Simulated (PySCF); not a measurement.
**Run report: CH7N3OSi2, spin–spin coupling calculation**

CH7N3OSi2, computed with PBE0/Sadlej pVTZ indirect spin-spin coupling, non-relativistic, IEF-PCM water (PySCF 2.14.0).

The geometry comes from this level: GFN2-xTB. It belongs to a series of runs on one base structure; here: solvent water; PBE0/Sadlej pVTZ; guess atom. Figures and captions count atoms from 1; the log counts them from 0 in places.

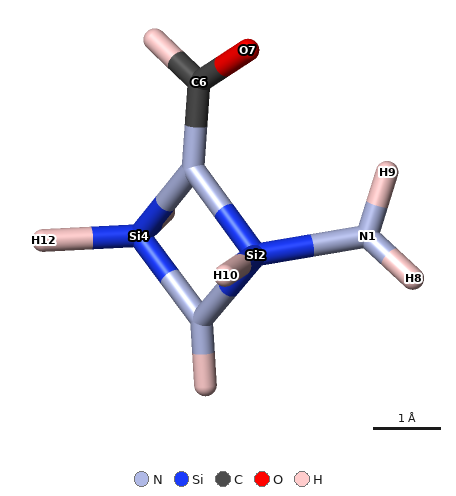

Fig. 1: The structure as given in the input (stick view, seen at a tilt; atoms are numbered from 1 in the order of the input).

Input file
```
{"job": {"kind": "j", "xc": "PBE0", "basis": "Sadlej pVTZ", "solvent": "water", "scf": {"guess": "atom"}}, "charge": 0, "multiplicity": 1}
N      1.881898    -0.538916     0.981670
Si     0.768538    -0.674042    -0.313740
N      0.680501     0.718644    -1.370291
Si    -0.863346     1.319294    -0.866195
N     -0.806045    -0.064051     0.215529
C     -1.529406    -0.527253     1.224795
O     -1.218559    -1.475977     1.912211
H      2.826552    -0.864768     0.857536
H      1.526968    -0.837923     1.877996
H      0.656175    -1.925670    -1.050502
H      1.327705     1.067452    -2.052363
H     -1.928254     1.178237    -1.852690
H     -0.855458     2.586464    -0.145468
H     -2.467947     0.038037     1.399419
```

The first line tells a small driver script what to run in PySCF; the rest is the geometry in Å.

Launch command:
```bash
OMP_NUM_THREADS=1 python <driver script> task.json out
```

What the program printed
```
final grid: 116848 points
cycle   1  E = -859.7566484252  dE =  2.424e+00  |g| = 1.764e+00  |ddm| = 1.331e+01
cycle   2  E = -858.7523144177  dE =  1.004e+00  |g| = 2.621e+00  |ddm| = 6.107e+00
cycle   3  E = -860.4192896366  dE = -1.667e+00  |g| = 2.062e-01  |ddm| = 4.374e+00
cycle   4  E = -860.4246802818  dE = -5.391e-03  |g| = 1.517e-01  |ddm| = 1.011e+00
cycle   5  E = -860.4297891284  dE = -5.109e-03  |g| = 2.478e-02  |ddm| = 2.679e-01
cycle   6  E = -860.4299076568  dE = -1.185e-04  |g| = 9.178e-03  |ddm| = 6.719e-02
cycle   7  E = -860.4299233655  dE = -1.571e-05  |g| = 3.813e-03  |ddm| = 1.756e-02
cycle   8  E = -860.4299261236  dE = -2.758e-06  |g| = 7.983e-04  |ddm| = 6.756e-03
cycle   9  E = -860.4299262587  dE = -1.351e-07  |g| = 2.746e-04  |ddm| = 2.409e-03
cycle  10  E = -860.4299262750  dE = -1.630e-08  |g| = 8.321e-05  |ddm| = 8.627e-04
cycle  11  E = -860.4299262763  dE = -1.377e-09  |g| = 3.054e-05  |ddm| = 2.143e-04
cycle  12  E = -860.4299262765  dE = -1.903e-10  |g| = 1.349e-05  |ddm| = 9.962e-05
converged SCF energy = -860.4299262765

Indirect spin-spin couplings (Hz)
  i      j    bonds     total        FC       PSO       DSO        SD
  0 N    1 Si   1     15.000    17.541    -2.793     0.049     0.204
  0 N    2 N    2      2.364     2.311     0.010    -0.004     0.046
  0 N    3 Si   3     -0.225    -0.210     0.009    -0.018    -0.007
  0 N    4 N    2      0.604     0.615    -0.028     0.003     0.015
  0 N    5 C    3      0.177     0.162     0.006     0.003     0.005
  0 N    7 H    1    -65.561   -62.374    -2.566    -0.331    -0.289
  0 N    8 H    1    -64.607   -61.401    -2.559    -0.363    -0.284
  0 N    9 H    2     -5.633    -5.869     0.050     0.169     0.016
  0 N   10 H    3      0.739     0.727    -0.069     0.095    -0.014
  0 N   11 H    4     -1.406    -1.509    -0.061     0.161     0.002
  0 N   12 H    4      0.286     0.268    -0.020     0.038    -0.000
  0 N   13 H    4     -0.317    -0.358    -0.081     0.117     0.004
  1 Si   2 N    1     14.231    15.878    -1.881     0.063     0.170
  1 Si   3 Si   2     -2.370    -2.567    -0.072     0.003     0.265
  1 Si   4 N    1      8.679     9.196    -1.119     0.078     0.523
  1 Si   5 C    2      1.964     2.077    -0.066     0.001    -0.048
  1 Si   6 O    3      1.891     1.576     0.250     0.007     0.058
  1 Si   7 H    2     -1.808    -2.670     0.660     0.262    -0.060
  1 Si   8 H    2      0.329    -0.411     0.589     0.180    -0.029
  1 Si   9 H    1   -246.722  -248.205     1.856    -0.499     0.126
  1 Si  10 H    2     -3.377    -3.621     0.135     0.329    -0.220
  1 Si  11 H    3     -2.685    -2.929    -0.035     0.236     0.043
  1 Si  12 H    3     -0.956    -1.204    -0.057     0.254     0.051
  1 Si  13 H    3     -8.928    -8.834    -0.337     0.311    -0.068
  2 N    3 Si   1     14.016    15.853    -2.056     0.055     0.165
  2 N    4 N    2      6.903     6.974    -0.075     0.016    -0.012
  2 N    5 C    3     -4.940    -4.748    -0.157     0.035    -0.069
  2 N    7 H    3      0.373     0.366    -0.067     0.093    -0.019
  2 N    8 H    3     -1.940    -2.030    -0.087     0.183    -0.006
  2 N    9 H    2     -6.731    -6.891     0.080     0.072     0.008
  2 N   10 H    1    -76.284   -73.214    -2.143    -0.463    -0.464
  2 N   11 H    2     -3.559    -3.665    -0.009     0.105     0.010
  2 N   12 H    2     -3.202    -3.310    -0.013     0.111     0.009
  3 Si   4 N    1      8.972     9.508    -1.022     0.070     0.416
  3 Si   5 C    2     -3.865    -3.802     0.011     0.015    -0.090
  3 Si   6 O    3      1.425     0.715     0.491    -0.038     0.257
  3 Si   7 H    4      0.281     0.156    -0.211     0.309     0.027
  3 Si   9 H    3     -1.542    -1.777    -0.061     0.251     0.045
  3 Si  10 H    2     -6.082    -6.333     0.142     0.390    -0.280
  3 Si  11 H    1   -217.861  -219.151     1.510    -0.370     0.150
  3 Si  12 H    1   -217.304  -218.576     1.518    -0.371     0.125
  3 Si  13 H    3     -1.700    -1.653     0.018    -0.043    -0.022
  4 N    5 C    1    -11.104   -14.589     3.702    -0.154    -0.062
  4 N    6 O    2     -0.657     1.146    -2.434    -0.008     0.639
  4 N    7 H    3     -1.669    -1.752    -0.093     0.193    -0.017
  4 N    8 H    3     -0.148    -0.144     0.050    -0.072     0.018
  4 N    9 H    2     -3.064    -3.119     0.027     0.028    -0.001
  4 N   10 H    3     -9.550    -9.617    -0.171     0.240    -0.001
  4 N   11 H    2     -2.837    -2.893     0.025     0.030     0.001
  4 N   12 H    2     -2.363    -2.427     0.022     0.038     0.004
  4 N   13 H    2    -13.693   -14.120     0.468     0.004    -0.045
  5 C    6 O    1     28.199    15.465    12.840    -0.105         -
  5 C    7 H    4     -0.372    -0.204     0.221    -0.389         -
  5 C    9 H    3     -0.412    -0.250    -0.017    -0.145         -
  5 C   10 H    4      4.424     4.624     0.304    -0.504         -
  5 C   11 H    3     -0.469    -0.351    -0.024    -0.094         -
  5 C   12 H    3     -0.258    -0.174    -0.042    -0.041         -
  5 C   13 H    1    171.478   171.080    -0.935     1.334         -
  6 O    8 H    5     -0.165    -0.032     0.115    -0.249         -
  6 O   10 H    5      0.237     0.096    -0.085     0.226         -
  6 O   13 H    2     -7.736    -9.578     1.503     0.339         -
  7 H    8 H    2    -11.459   -11.478     4.463    -4.445         -
  7 H    9 H    3     -1.610    -1.108     0.383    -0.884         -
  7 H   10 H    4     -0.222    -0.015     0.419    -0.627         -
  7 H   11 H    5     -0.643     0.116     0.777    -1.536         -
  7 H   12 H    5     -0.434    -0.017     0.657    -1.073         -
  8 H    9 H    3     -1.776    -0.869     0.697    -1.604         -
  8 H   10 H    4     -1.029    -0.273     1.281    -2.038         -
  8 H   11 H    5     -0.704     0.047     0.694    -1.445         -
  8 H   12 H    5     -0.263    -0.049     0.302    -0.515         -
  9 H   10 H    3     -1.497    -0.940     0.701    -1.258         -
  9 H   11 H    4     -0.559    -0.252     0.224    -0.531         -
  9 H   12 H    4      1.733     2.946     0.755    -1.967         -
  9 H   13 H    4     -0.158     0.368     0.884    -1.410         -
 10 H   11 H    3     -1.565    -0.941     0.799    -1.423         -
 10 H   12 H    3     -1.592    -0.966     0.773    -1.399         -
 11 H   12 H    2     31.623    33.363     0.573    -2.314         -
```

Summary

```json
{"quantity": "outcome", "value": "converged"}
{"quantity": "total energy", "value": "−860.429926 hartree"}
{"quantity": "HOMO", "value": "−7.38 eV"}
{"quantity": "LUMO", "value": "−0.48 eV"}
{"quantity": "dipole moment", "value": "4.78 D"}
{"quantity": "hardware", "value": "1 CPU thread, shared host"}
{"quantity": "wall time", "value": "85 s"}
{"quantity": "peak memory", "value": "1.1 GiB"}
```

Remarks

Settings chosen away from the usual ones: solvent water; PBE0/Sadlej pVTZ; guess atom.

Hardware used: one thread of Arm Neoverse V2. The machine was shared with other jobs.
